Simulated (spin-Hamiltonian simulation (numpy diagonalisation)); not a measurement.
# What a higher frequency does to the EPR of Cr⁵⁺

Powder spectra of Cr⁵⁺, simulated with one spin Hamiltonian at three microwave frequencies and drawn against g in place of the field. Parameters: spin S = 1/2; g⊥ = 1.9641 and g∥ = 1.9947; A⊥(⁵³Cr) = 41.8 MHz and A∥(⁵³Cr) = 80.4 MHz for the 9.5 % of Cr atoms that are ⁵³Cr; four neighbouring B atoms with an isotropic coupling of 7.05 MHz and a dipolar one of 0.240 MHz to ¹¹B. The lines are 3 mT wide (peak to peak).

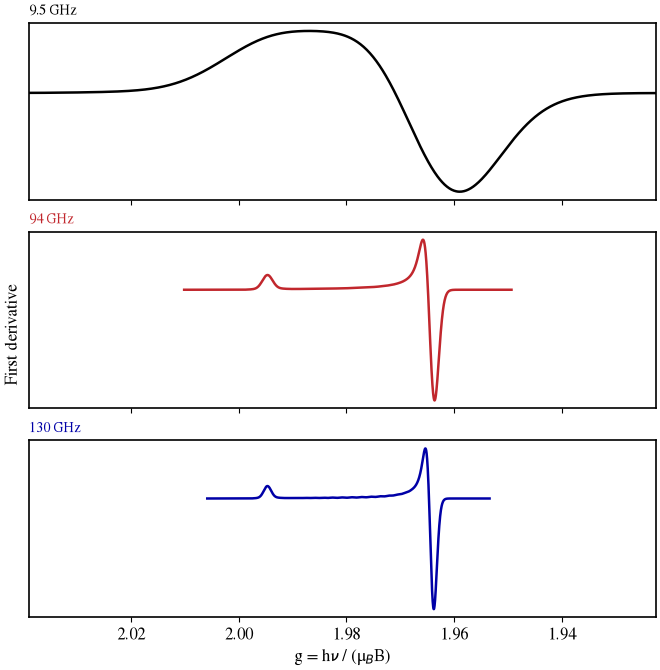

On this scale the two ends of the g tensor, 1.9947 and 1.9641, stay in place. In field they move apart in proportion to the frequency: 5.30 mT at 9.5 GHz and 72.5 mT at 130 GHz. Only 9.5 % of Cr atoms are ⁵³Cr, so the hyperfine coupling hardly shows. The ¹¹B neighbours couple by only 0.26 mT a step, under the line width of 3 mT, so they broaden the lines without splitting them.
